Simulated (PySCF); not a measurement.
TaBr (charge +1, quartet)

```xyz
2

Ta    0.0000    0.0000   -0.7030
Br    0.0000    0.0000    1.6120
```

Core potentials replace the inner electrons of Ta.

Method: PySCF, PBE0/def2-TZVPPD, non-relativistic Hamiltonian with scalar-relativistic core potentials where named, at a bond length of 2.315 Å.

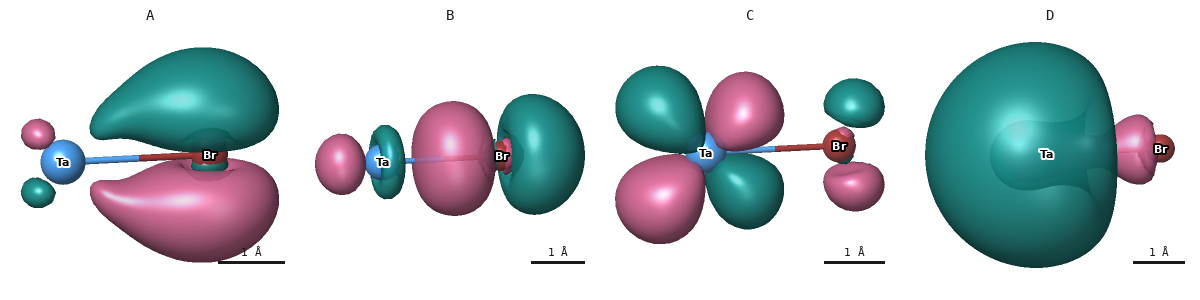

Figure 1. Four frontier β-spin orbitals, each drawn at the value that holds 80 % of its norm (teal and pink are the two phases), in no order; of a degenerate pair one member is drawn.

**Name the orbitals and rank them from lowest to highest energy.**

Orbital B: σ, occupied in this spin, −16.12 eV; mainly on Br (75 %).
Orbital A: π, occupied in this spin, −14.89 eV; mainly on Br (90 %).
Orbital D: σ, empty in this spin, −8.04 eV; mainly on Ta (100 %).
Orbital C: π, empty in this spin, −7.71 eV; mainly on Ta (90 %).

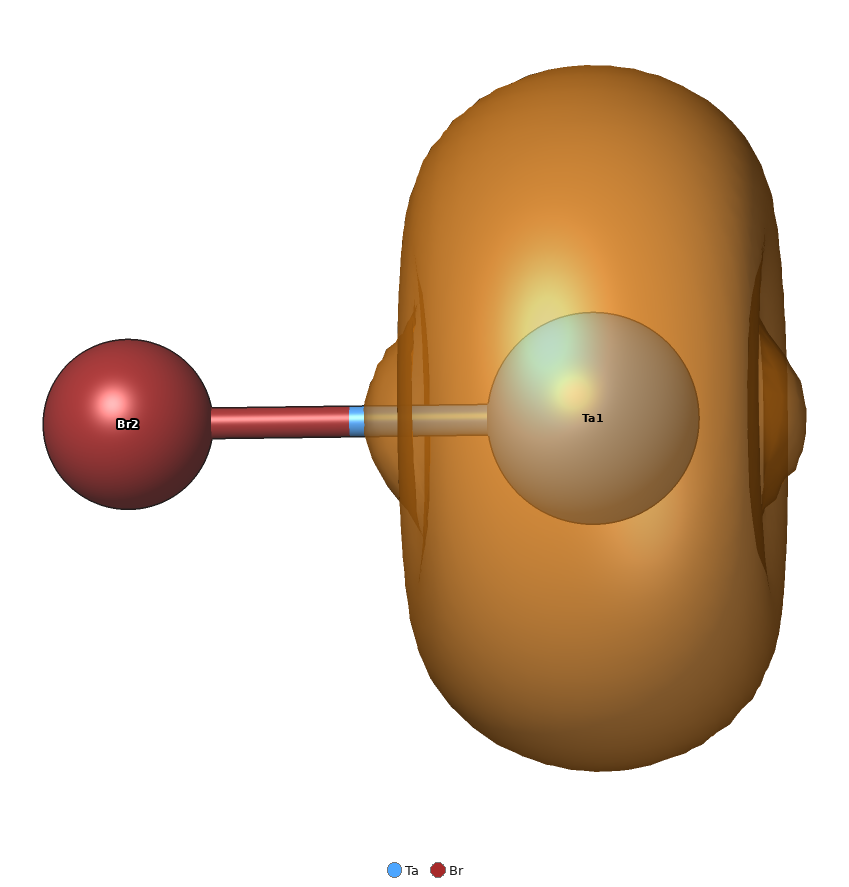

Figure 2. Isosurfaces of the spin density (α minus β) at +0.05 (orange) and −0.05 e/Å³ (purple), seen from one side.

**Where is the unpaired spin?**

The unpaired spin (3 electrons) lies mostly on Ta1 (about 3.1), in electrons by Hirshfeld's partition, with opposite, polarisation-induced spin on Br2.

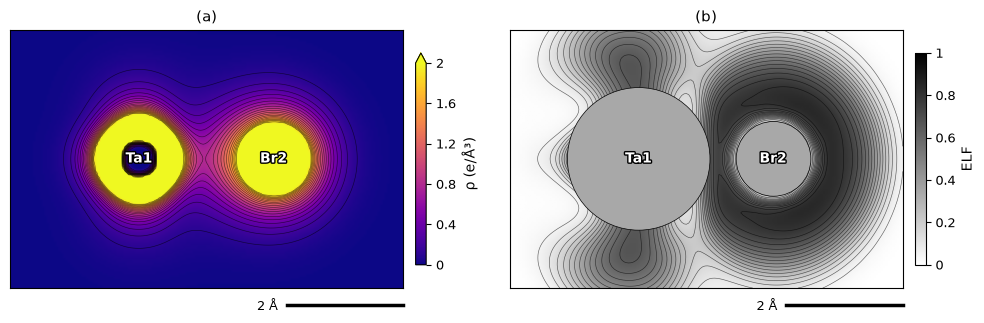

Figure 3. (a) electron density; (b) ELF on a plane that holds the molecular axis. Grey discs cover the atomic cores in the ELF map.

**What do the fields say about this system?**

Atoms in the plane: Ta and Br.
Ta–Br (2.31 Å): ρ at the midpoint is about 0.81 e/Å³; the ELF peaks at about 0.75 in the valence shell of Br, 1.0 Å from its nucleus, and is about 0.50 at the midpoint.
